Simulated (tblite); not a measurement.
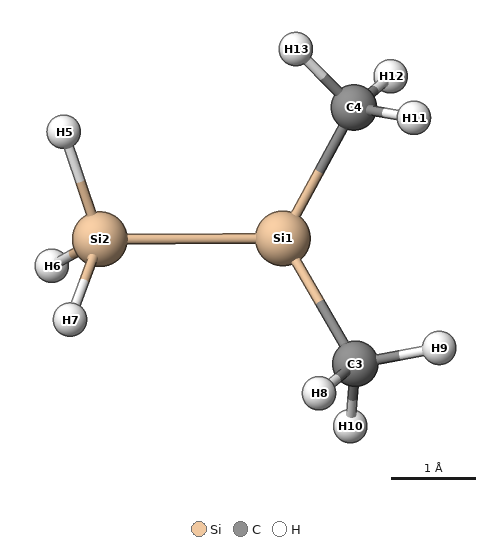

Fig. 1: The input geometry (ball-and-stick view, seen on its broad side; atoms are numbered from 1 in the order of the input). Bond lengths as drawn: C–H 1.03 to 1.05 Å, C–Si 1.82 to 1.83 Å, H–Si 1.42 to 1.43 Å and Si–Si 2.21 Å.

# Geometry relaxation, with input and output: C2H9Si2 (part 1 of 2)

System: C2H9Si2, multiplicity 2.
Method: GFN2-xTB geometry optimisation, gas phase (tblite 0.8.0).

**The input**
```
{"job": {"kind": "relax", "xc": "GFN2-xTB", "basis": "xTB"}, "charge": 0, "multiplicity": 2}
Si     0.577822    -0.129129    -1.281447
Si     0.099748     1.560924    -2.629946
C     -0.860200    -1.001503    -0.548100
C      2.012365     0.082769    -0.173827
H      1.030986     2.613217    -2.411685
H      0.215732     1.098287    -3.982395
H     -1.220906     2.005929    -2.361315
H     -1.595651    -0.329006    -0.305761
H     -0.590150    -1.530699     0.311124
H     -1.264310    -1.673378    -1.230513
H      1.732266    -0.044914     0.818626
H      2.773889    -0.597167    -0.422900
H      2.389624     1.055886    -0.283953
```

The first line tells a small driver script what to run in tblite; the rest is the geometry in Å.

Machine: 1 CPU thread, shared host.

Launch command:
```bash
OMP_NUM_THREADS=1 python <driver script> task.json out
```

**Output**
```
step      E/eV     max force
  0    -332.67687    2.518
  1    -332.95022    1.450
  2    -333.11906    0.923
  3    -333.16920    0.550
  4    -333.20121    0.434
  5    -333.22958    0.349
  6    -333.25175    0.344
  7    -333.26918    0.324
  8    -333.28281    0.221
  9    -333.29242    0.233
 10    -333.29890    0.210
 11    -333.30306    0.211
 12    -333.30542    0.140
 13    -333.30660    0.083
 14    -333.30737    0.088
 15    -333.30807    0.124
 16    -333.30900    0.169
 17    -333.31038    0.178
 18    -333.31215    0.144
 19    -333.31384    0.138
 20    -333.31502    0.087
 21    -333.31585    0.087
 22    -333.31682    0.089
 23    -333.31827    0.156
 24    -333.32006    0.167
 25    -333.32152    0.102
 26    -333.32238    0.089
 27    -333.32293    0.068
 28    -333.32340    0.077
 29    -333.32375    0.052
 30    -333.32393    0.039
 31    -333.32406    0.037
 32    -333.32428    0.060
 33    -333.32477    0.106
 34    -333.32591    0.159
 35    -333.32826    0.199
 36    -333.33085    0.201
 37    -333.33308    0.135
 38    -333.33447    0.089
 39    -333.33534    0.136
 40    -333.33643    0.143
 41    -333.33796    0.089
 42    -333.33878    0.088
 43    -333.33984    0.112
 44    -333.34152    0.197
 45    -333.34406    0.254
 46    -333.34595    0.283
 47    -333.34781    0.217
 48    -333.35086    0.121
 49    -333.35284    0.142
 50    -333.35879    0.189
 51    -333.36183    0.171
 52    -333.36354    0.082
 53    -333.36369    0.122
 54    -333.36439    0.072
 55    -333.36478    0.067
 56    -333.36580    0.069
 57    -333.36663    0.097
 58    -333.36721    0.071
 59    -333.36758    0.058
 60    -333.36810    0.051
 61    -333.36849    0.058
 62    -333.36909    0.073
 63    -333.36961    0.062
 64    -333.37016    0.063
 65    -333.37079    0.091
 66    -333.37157    0.099
 67    -333.37092    0.195
 68    -333.37285    0.081
 69    -333.37332    0.051
 70    -333.37396    0.040
 71    -333.37408    0.034
 72    -333.37429    0.032
 73    -333.37451    0.036
 74    -333.37484    0.047
 75    -333.37518    0.040
 76    -333.37543    0.053
 77    -333.37535    0.040
 78    -333.37571    0.033
 79    -333.37582    0.034
 80    -333.37625    0.035
 81    -333.37636    0.025
 82    -333.37645    0.020
 83    -333.37651    0.019
 84    -333.37661    0.031
 85    -333.37675    0.038
 86    -333.37697    0.037
 87    -333.37727    0.038
 88    -333.37775    0.050
 89    -333.37858    0.071
 90    -333.37983    0.082
 91    -333.38104    0.084
 92    -333.38055    0.207
 93    -333.38246    0.088
 94    -333.38301    0.053
 95    -333.38354    0.046
 96    -333.38406    0.065
 97    -333.38442    0.059
 98    -333.38474    0.045
 99    -333.38493    0.030
100    -333.38506    0.025
101    -333.38522    0.030
102    -333.38534    0.035
103    -333.38547    0.025
104    -333.38554    0.020
105    -333.38558    0.013
106    -333.38561    0.012
107    -333.38564    0.013
108    -333.38570    0.024
109    -333.38580    0.035
110    -333.38594    0.038
111    -333.38614    0.043
112    -333.38636    0.037
113    -333.38658    0.034
114    -333.38678    0.037
115    -333.38697    0.033
116    -333.38713    0.034
117    -333.38722    0.024
118    -333.38735    0.038
119    -333.38744    0.030
120    -333.38762    0.020
121    -333.38770    0.024
122    -333.38784    0.030
123    -333.38796    0.028
124    -333.38813    0.024
125    -333.38828    0.031
126    -333.38843    0.033
127    -333.38856    0.027
128    -333.38868    0.024
129    -333.38878    0.023
130    -333.38885    0.019
131    -333.38891    0.019
132    -333.38897    0.023
133    -333.38905    0.025
134    -333.38918    0.029
135    -333.38936    0.048
136    -333.38958    0.048
137    -333.38977    0.074
138    -333.39000    0.038
139    -333.39020    0.028
140    -333.39033    0.025
141    -333.39049    0.035
142    -333.39070    0.045
143    -333.39089    0.039
144    -333.39106    0.030
145    -333.39122    0.035
146    -333.39130    0.051
147    -333.39148    0.051
148    -333.39157    0.038
149    -333.39168    0.015
150    -333.39172    0.014
151    -333.39176    0.016
152    -333.39181    0.014
153    -333.39185    0.011
154    -333.39187    0.010
155    -333.39189    0.011
156    -333.39192    0.012
157    -333.39196    0.014
158    -333.39199    0.014
159    -333.39202    0.010
160    -333.39204    0.009
161    -333.39205    0.009
162    -333.39207    0.012
163    -333.39209    0.011
164    -333.39211    0.014
165    -333.39213    0.020
166    -333.39216    0.023
167    -333.39220    0.021
168    -333.39224    0.014
169    -333.39226    0.010
170    -333.39228    0.011
171    -333.39230    0.012
172    -333.39232    0.013
173    -333.39234    0.011
174    -333.39235    0.006
```

**Trajectory as extended XYZ (Å, eV, eV/Å), 26 frames, from step=0 to step=174**
```
13
Properties=species:S:1:pos:R:3:forces:R:3 step=0 energy=-332.67687
Si    0.5778   -0.1291   -1.2814    0.1890  -0.5520  -1.7920
Si    0.0997    1.5609   -2.6299    0.0490   0.0050  -0.1770
C    -0.8602   -1.0015   -0.5481    0.6520  -0.4470   0.0990
C     2.0124    0.0828   -0.1738    0.3900   0.0700   0.0100
H     1.0310    2.6132   -2.4117    0.5010   0.8060  -0.0080
H     0.2157    1.0983   -3.9824   -0.0380  -0.0420  -0.6930
H    -1.2209    2.0059   -2.3613   -0.9430   0.5200  -0.0530
H    -1.5957   -0.3290   -0.3058   -1.8350   1.5750   0.7000
H    -0.5902   -1.5307    0.3111    0.3270  -0.8750   1.3670
H    -1.2643   -1.6734   -1.2305   -0.7520  -1.2310  -1.1440
H     1.7323   -0.0449    0.8186   -0.2630  -0.2930   1.8500
H     2.7739   -0.5972   -0.4229    1.0610  -0.8030  -0.0710
H     2.3896    1.0559   -0.2840    0.6600   1.2670  -0.0900
13
Properties=species:S:1:pos:R:3:forces:R:3 step=7 energy=-333.26918
Si    0.6351   -0.2566   -1.4028   -0.0860   0.3130   0.0080
Si    0.0867    1.5976   -2.6667    0.0710  -0.2390   0.1090
C    -0.8880   -1.0386   -0.5350    0.1930  -0.0580  -0.0690
C     2.0497    0.0781   -0.1478    0.0170  -0.0950  -0.0700
H     1.0407    2.7011   -2.4432   -0.2090  -0.0810  -0.1020
H     0.1901    1.1496   -4.0669   -0.0800   0.2220   0.0530
H    -1.2818    2.0885   -2.4106    0.2060   0.0540  -0.1370
H    -1.6462   -0.3135   -0.2644    0.0010   0.1750   0.0000
H    -0.6172   -1.5777    0.3627    0.0600  -0.1030   0.1280
H    -1.3465   -1.7431   -1.2159   -0.1720  -0.1420  -0.0330
H     1.7645   -0.0547    0.8884   -0.1370  -0.0200   0.0930
H     2.8683   -0.6023   -0.3446    0.1900  -0.0880   0.0680
H     2.4458    1.0828   -0.2552   -0.0540   0.0610  -0.0490
13
Properties=species:S:1:pos:R:3:forces:R:3 step=14 energy=-333.30737
Si    0.6402   -0.2599   -1.3945   -0.0030   0.0210  -0.0530
Si    0.0890    1.5766   -2.6658    0.0040  -0.0310   0.0120
C    -0.8835   -1.0606   -0.5336    0.0860   0.0200  -0.0050
C     2.0663    0.0600   -0.1402   -0.0650  -0.0180  -0.0240
H     1.0007    2.7093   -2.4739    0.0160   0.0010   0.0030
H     0.1642    1.2140   -4.0851   -0.0090   0.0070  -0.0240
H    -1.2555    2.1256   -2.4557   -0.0230   0.0160  -0.0060
H    -1.6155   -0.3018   -0.2647    0.0300   0.0140   0.0310
H    -0.6119   -1.5954    0.3716    0.0190  -0.0160   0.0120
H    -1.3844   -1.7648   -1.1931    0.0260   0.0190   0.0100
H     1.7444   -0.0602    0.8905   -0.0250  -0.0050   0.0140
H     2.9095   -0.6072   -0.3013   -0.0390  -0.0050   0.0260
H     2.4379    1.0757   -0.2564   -0.0160  -0.0230   0.0070
13
Properties=species:S:1:pos:R:3:forces:R:3 step=21 energy=-333.31585
Si    0.6495   -0.2641   -1.4287   -0.0060  -0.0060   0.0600
Si    0.0789    1.5804   -2.6822    0.0080  -0.0140  -0.0070
C    -0.8449   -1.0594   -0.5218    0.0010   0.0050  -0.0440
C     2.0360    0.0455   -0.1343    0.0130   0.0110  -0.0250
H     1.0002    2.7027   -2.4801    0.0300   0.0120   0.0110
H     0.1469    1.2402   -4.1070    0.0000  -0.0210  -0.0290
H    -1.2590    2.1465   -2.4758   -0.0310   0.0040   0.0190
H    -1.5573   -0.2877   -0.2359   -0.0020  -0.0250   0.0400
H    -0.5704   -1.6080    0.3760    0.0580   0.0350  -0.0540
H    -1.3651   -1.7487   -1.1800   -0.0590  -0.0170   0.0160
H     1.6935   -0.0672    0.8920   -0.0460   0.0160  -0.0490
H     2.8788   -0.6262   -0.2710    0.0000  -0.0170   0.0170
H     2.4141    1.0572   -0.2533    0.0330   0.0170   0.0450
13
Properties=species:S:1:pos:R:3:forces:R:3 step=28 energy=-333.32340
Si    0.6544   -0.2564   -1.4582    0.0010  -0.0380   0.0150
Si    0.0714    1.5848   -2.7020   -0.0110   0.0610  -0.0460
C    -0.8194   -1.0572   -0.5267   -0.0140  -0.0020   0.0110
C     2.0156    0.0423   -0.1355   -0.0010   0.0110   0.0130
H     1.0110    2.6920   -2.4817   -0.0170  -0.0110  -0.0230
H     0.1310    1.2508   -4.1324   -0.0020   0.0040   0.0400
H    -1.2649    2.1596   -2.4833    0.0360  -0.0110  -0.0010
H    -1.5100   -0.2877   -0.1856   -0.0040  -0.0150   0.0060
H    -0.4908   -1.6105    0.3488    0.0030  -0.0350  -0.0250
H    -1.3817   -1.7395   -1.1581   -0.0020   0.0200   0.0060
H     1.6178   -0.0646    0.8706    0.0010   0.0120   0.0100
H     2.8479   -0.6499   -0.2319   -0.0120   0.0100   0.0060
H     2.4189    1.0474   -0.2262    0.0230  -0.0040  -0.0140
13
Properties=species:S:1:pos:R:3:forces:R:3 step=35 energy=-333.32826
Si    0.6545   -0.2545   -1.4668   -0.0330   0.1620  -0.0900
Si    0.0802    1.6005   -2.7220    0.0110  -0.1240   0.1560
C    -0.8021   -1.0698   -0.5259   -0.0450  -0.0500   0.0730
C     1.9936    0.0528   -0.1235   -0.0020  -0.0070  -0.0190
H     1.0189    2.7083   -2.5343    0.0460   0.0290   0.0120
H     0.1137    1.2579   -4.1422    0.0070  -0.0450  -0.1050
H    -1.2470    2.1761   -2.4835   -0.0430   0.0210   0.0150
H    -1.4611   -0.3186   -0.0927    0.0400   0.0220  -0.0120
H    -0.4361   -1.6877    0.2895   -0.0020  -0.0350   0.0210
H    -1.4144   -1.7035   -1.1586   -0.0100   0.0110  -0.0810
H     1.5615   -0.0098    0.8730    0.0400   0.0340  -0.0020
H     2.7966   -0.6776   -0.1802    0.0040   0.0190   0.0400
H     2.4427    1.0371   -0.2348   -0.0120  -0.0370  -0.0090
13
Properties=species:S:1:pos:R:3:forces:R:3 step=42 energy=-333.33878
Si    0.6313   -0.2227   -1.4563    0.0840  -0.0040   0.0020
Si    0.0949    1.6181   -2.7305   -0.0280  -0.0340   0.0070
C    -0.7929   -1.1062   -0.5213    0.0230   0.0350  -0.0130
C     1.9683    0.0745   -0.1103    0.0320   0.0260   0.0290
H     1.0419    2.7347   -2.6150   -0.0040  -0.0490   0.0380
H     0.0986    1.2337   -4.1497   -0.0170  -0.0080   0.0350
H    -1.2263    2.1993   -2.4643   -0.0220   0.0350  -0.0240
H    -1.3845   -0.3847    0.0411   -0.0040  -0.0170  -0.0130
H    -0.4005   -1.8302    0.1907   -0.0520  -0.0020  -0.0710
H    -1.4649   -1.6253   -1.1995    0.0080   0.0110   0.0430
H     1.5267    0.1110    0.8826   -0.0250   0.0150   0.0120
H     2.7231   -0.7071   -0.0970   -0.0060  -0.0130  -0.0050
H     2.4854    1.0161   -0.2726    0.0110   0.0040  -0.0400
13
Properties=species:S:1:pos:R:3:forces:R:3 step=49 energy=-333.35284
Si    0.6449   -0.1985   -1.4454   -0.0200  -0.1380   0.0270
Si    0.0680    1.6185   -2.7285    0.0000  -0.0100  -0.0250
C    -0.7712   -1.1258   -0.5371   -0.0330   0.0090  -0.0100
C     1.9650    0.1021   -0.0863   -0.0180   0.0040  -0.0320
H     1.0619    2.6971   -2.6385   -0.0260  -0.0320   0.0310
H     0.0651    1.1915   -4.1387   -0.0580   0.0310   0.0730
H    -1.2321    2.2576   -2.4700    0.0400  -0.0040  -0.0460
H    -1.2929   -0.4545    0.1448    0.0300  -0.0110  -0.0020
H    -0.3974   -1.9617    0.0497    0.0330   0.0420  -0.0060
H    -1.5129   -1.5248   -1.2229    0.0120   0.0390  -0.0590
H     1.4938    0.2479    0.8838    0.0470   0.0540  -0.0100
H     2.6623   -0.7261    0.0114   -0.0310   0.0020   0.0010
H     2.5467    0.9878   -0.3245    0.0250   0.0170   0.0590
13
Properties=species:S:1:pos:R:3:forces:R:3 step=56 energy=-333.36580
Si    0.6596   -0.2045   -1.4300   -0.0050  -0.0010  -0.0020
Si    0.0447    1.6002   -2.7122   -0.0040   0.0130   0.0250
C    -0.7622   -1.1480   -0.5589   -0.0200   0.0660  -0.0010
C     1.9673    0.1371   -0.0699    0.0010  -0.0440   0.0160
H     1.0745    2.6425   -2.6321    0.0100   0.0000   0.0040
H     0.0040    1.1501   -4.1077   -0.0310   0.0040  -0.0450
H    -1.2266    2.3083   -2.4894    0.0250  -0.0290   0.0160
H    -1.2112   -0.5326    0.2207    0.0200  -0.0200  -0.0120
H    -0.4150   -2.0645   -0.0916   -0.0030  -0.0210   0.0040
H    -1.5504   -1.4084   -1.2595    0.0110  -0.0200  -0.0040
H     1.4989    0.4022    0.8757   -0.0140   0.0220  -0.0050
H     2.6004   -0.7273    0.1137   -0.0130  -0.0050   0.0160
H     2.6173    0.9559   -0.3608    0.0220   0.0350  -0.0140
13
Properties=species:S:1:pos:R:3:forces:R:3 step=63 energy=-333.36961
Si    0.6690   -0.1994   -1.4291    0.0170  -0.0220  -0.0090
Si    0.0462    1.5958   -2.7213   -0.0030  -0.0080   0.0260
C    -0.7492   -1.1589   -0.5690    0.0300  -0.0530  -0.0080
C     1.9609    0.1550   -0.0563    0.0000   0.0230  -0.0050
H     1.0939    2.6217   -2.6464   -0.0040  -0.0170  -0.0430
H    -0.0586    1.1450   -4.1159    0.0290   0.0100   0.0070
H    -1.2090    2.3186   -2.4739   -0.0190   0.0120   0.0400
H    -1.1433   -0.5976    0.2773   -0.0140  -0.0100  -0.0410
H    -0.4185   -2.1246   -0.1932    0.0120   0.0360   0.0130
H    -1.5672   -1.3475   -1.2586   -0.0170   0.0350   0.0140
H     1.4771    0.5086    0.8515   -0.0160   0.0190   0.0210
H     2.5377   -0.7278    0.2076   -0.0110   0.0060  -0.0080
H     2.6621    0.9224   -0.3746   -0.0040  -0.0320  -0.0080
13
Properties=species:S:1:pos:R:3:forces:R:3 step=70 energy=-333.37396
Si    0.6841   -0.2039   -1.4302    0.0170  -0.0020   0.0040
Si    0.0451    1.5877   -2.7180    0.0160   0.0020  -0.0110
C    -0.7334   -1.1796   -0.5887    0.0010  -0.0080   0.0150
C     1.9473    0.1812   -0.0392    0.0080  -0.0010   0.0030
H     1.1149    2.5914   -2.7053   -0.0040   0.0150   0.0030
H    -0.1047    1.1496   -4.1128   -0.0150  -0.0170   0.0300
H    -1.1899    2.3225   -2.4078    0.0030   0.0140   0.0060
H    -1.0765   -0.6746    0.3130    0.0020   0.0150  -0.0170
H    -0.4234   -2.1802   -0.2992   -0.0070   0.0010  -0.0020
H    -1.5863   -1.2791   -1.2543    0.0060  -0.0170  -0.0050
H     1.4609    0.6426    0.8199    0.0060  -0.0130  -0.0370
H     2.4518   -0.7154    0.3143   -0.0220   0.0300   0.0000
H     2.7111    0.8689   -0.3936   -0.0100  -0.0190   0.0110
```

Cost: the GFN2-xTB geometry optimisation behind this (13 atoms in its input) took 1.7 s on one thread of Intel Xeon 6975P-C. The machine was shared with other jobs.
